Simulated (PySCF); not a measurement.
NMR shielding calculation of BH₄O (charge −1)

The run: NMR shielding calculation of BH₄O, charge −1. Method and program: GIAO HSE06/pcSseg-1 NMR shielding, non-relativistic, gas phase (PySCF 2.14.0).

The geometry comes from this level: GFN2-xTB. It belongs to a series of runs on one base structure; here: HSE06/pcSseg-1; level_shift 0.3. Figures and captions count atoms from 1; the log counts them from 0 in places.

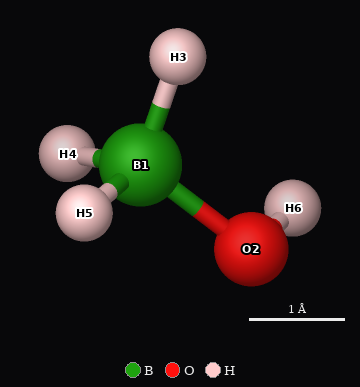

**Figure 1.** The structure as given in the input (ball-and-stick view, seen at a tilt; atoms are numbered from 1 in the order of the input). Bond lengths as drawn: B–H 1.22 to 1.25 Å, B–O 1.51 Å and H–O 0.96 Å.

### Input file
```
{"job": {"kind": "nmr", "xc": "HSE06", "basis": "pcSseg-1", "pop": false, "scf": {"level_shift": 0.3}}, "charge": -1, "multiplicity": 1}
B     -0.362269    -0.032885     0.054843
O      1.086549     0.026636     0.464044
H     -0.703661     1.021675    -0.513724
H     -0.559497    -0.973763    -0.736916
H     -1.031806    -0.193667     1.059636
H      1.573805     0.153995    -0.349458
```

The first line tells a small driver script what to run in PySCF; the rest is the geometry in Å.

Launch command:
```bash
OMP_NUM_THREADS=1 python <driver script> task.json out
```

### Output
```
final grid: 43904 points
cycle   1  E = -102.2695180140  dE = -7.089e-02  |g| = 7.301e-01  |ddm| = 1.775e+00
cycle   2  E = -102.3062278773  dE = -3.671e-02  |g| = 6.956e-01  |ddm| = 1.078e+00
cycle   3  E = -102.3784588568  dE = -7.223e-02  |g| = 1.625e-01  |ddm| = 2.618e-01
cycle   4  E = -102.3836408200  dE = -5.182e-03  |g| = 3.324e-02  |ddm| = 1.179e-01
cycle   5  E = -102.3839000522  dE = -2.592e-04  |g| = 4.797e-03  |ddm| = 4.548e-02
cycle   6  E = -102.3839137106  dE = -1.366e-05  |g| = 1.500e-03  |ddm| = 1.787e-02
cycle   7  E = -102.3839155573  dE = -1.847e-06  |g| = 6.641e-04  |ddm| = 7.340e-03
cycle   8  E = -102.3839158747  dE = -3.174e-07  |g| = 3.040e-04  |ddm| = 3.241e-03
cycle   9  E = -102.3839159377  dE = -6.297e-08  |g| = 1.342e-04  |ddm| = 1.420e-03
cycle  10  E = -102.3839159497  dE = -1.206e-08  |g| = 5.904e-05  |ddm| = 6.284e-04
cycle  11  E = -102.3839159520  dE = -2.293e-09  |g| = 2.739e-05  |ddm| = 2.742e-04
cycle  12  E = -102.3839159525  dE = -4.718e-10  |g| = 1.208e-05  |ddm| = 1.217e-04
level shift removed, Fock matrix diagonalised once more
converged SCF energy = -102.3839159525

GIAO shielding tensors (ppm)
atom      isotropic    diamagn.    paramagn.     s11        s22        s33       span
  0 B      115.553     184.182     -68.629     95.829    100.858    149.972     54.143
  1 O      338.142     386.764     -48.622    260.295    326.331    427.801    167.506
  2 H       28.535      30.093      -1.558     25.737     27.129     32.740      7.003
  3 H       28.538      30.096      -1.558     25.743     27.133     32.739      6.996
  4 H       28.943      30.068      -1.126     26.937     27.322     32.569      5.632
  5 H       34.976      32.484       2.492     25.542     33.561     45.826     20.284
```

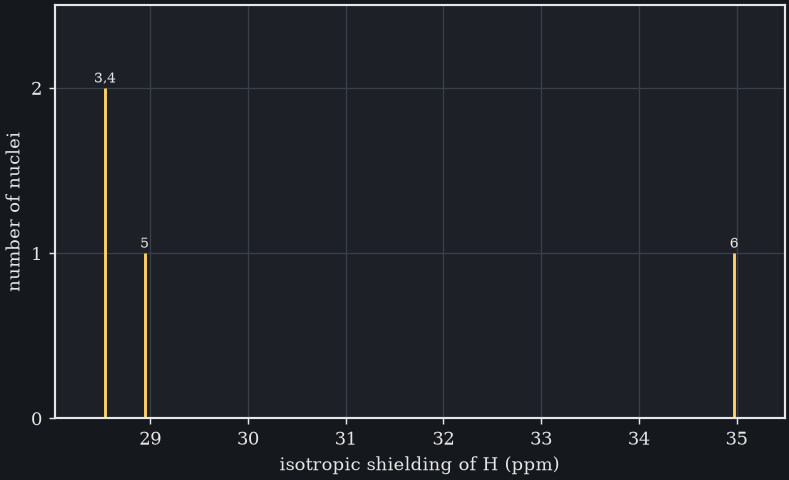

**Figure 2.** Isotropic shieldings of the hydrogen nuclei in this fixed geometry, labelled by atom number; shielding grows to the right, so chemical shift grows to the left. The least shielded is H3 (28.5 ppm), the most shielded H6 (35.0 ppm).

### Summary

```tsv
quantity	value
outcome	converged
total energy	−102.383916 hartree
HOMO	−0.02 eV
LUMO	6.63 eV
isotropic shielding, B	115.6 ppm
isotropic shielding, O	338.1 ppm
isotropic shielding, H	28.5 to 35.0 ppm
hardware	1 CPU thread, shared host
wall time	3.4 s
peak memory	0.32 GiB
```

Settings chosen away from the usual ones: HSE06/pcSseg-1; level_shift 0.3.

Hardware used: one thread of Intel Xeon at 2.7 GHz. The machine was shared with other jobs.
